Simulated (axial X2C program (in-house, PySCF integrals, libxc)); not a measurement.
## Relativistic diatomic calculation, with input and output: BhBr⁺

- system: BhBr⁺, single determinant with Ω = 5/2. The distance is the PBE0 minimum at charge 1.
- method: expectation values, HF and Kohn-Sham, two-component X2C with atomic mean-field Coulomb and Gaunt terms, Bh dyall-cv3z, Br dyall-cv3z (cores contracted) (axial X2C program (in-house, PySCF integrals, libxc))

### Input
```
{"zs": [107, 35], "q": 1, "bas": ["dyall-cv3z", "dyall-cv3z"], "r0": 2.55, "levels": ["PBE0", "HF", "r2SCAN", "TPSSh", "BP86"], "nst": 2}
```

The line is the task of a batch: nuclear charges, charge, bases, the levels to run, a first guess of the distance and further settings. This report covers the levels named above. The log is that of the reference distance, started from orbitals converged before.

Hardware: 1 thread of Arm Neoverse N1, 16 GiB of memory available, shared host.

Launched within a batch (the task file carries these settings):
```bash
python <driver script> task.json out
```

### Output
```
two-component X2C + atomic mean field  PBE0
basis functions 323  fitting functions 1517  grid points 5800
iter        total energy     max residual
   1     -44316.219136399     1.70e-05
   2     -44316.219136404     9.53e-06
converged
one-electron -61438.85348196  Coulomb 17081.58312225  exact exchange -183.38175330  xc functional -564.76991010  nuclear repulsion 842.94710970  atomic mean-field constant -53.74422299
```

### Expectation values by level of theory

| quantity | PBE0 | HF | r2SCAN | TPSSh | BP86 |
| --- | --- | --- | --- | --- | --- |
| effective field for an electron dipole moment (GV/cm) | −322 | −347 | −284 | −303 | −319 |
| field gradient at the first nucleus (a.u.) | 3.84 | −2.01 | 1.82 | 4.09 | 6.85 |
| field gradient at the second nucleus (a.u.) | 5.32 | 5.29 | 5.19 | 5.19 | 5.06 |
| A∥/gI, first nucleus (MHz) | 10900 | 11800 | 12100 | 10800 | 9940 |
| A∥/gI, second nucleus (MHz) | −6.77 | 1.44 | 3.65 | −10.2 | −17.2 |

Each column comes from one determinant, in a basis with contracted cores. The levels disagree widely: A∥/gI at the second nucleus runs from −17.2 to 3.65 MHz and the field gradient at the first nucleus runs from −2.01 to 6.85 a.u. They may not all have settled in the same state, and these values aren't reliable properties of the molecule.

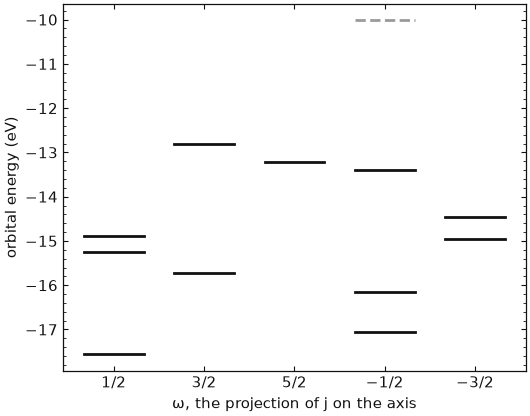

Fig. 1: Orbital energies (PBE0) near the frontier at 2.35 Å, filled (solid) and empty (dashed). The highest filled spinor (3/2; 56 % Bh d, 33 % Br p) lies at −12.81 eV, the lowest empty one (−1/2; 65 % Bh s, 18 % Bh d) at −10.02 eV.

### Summary

```
   quantity                                            value
    outcome  converged; the levels of theory disagree widely
  wall time                                             24 s
peak memory                                         0.79 GiB
```
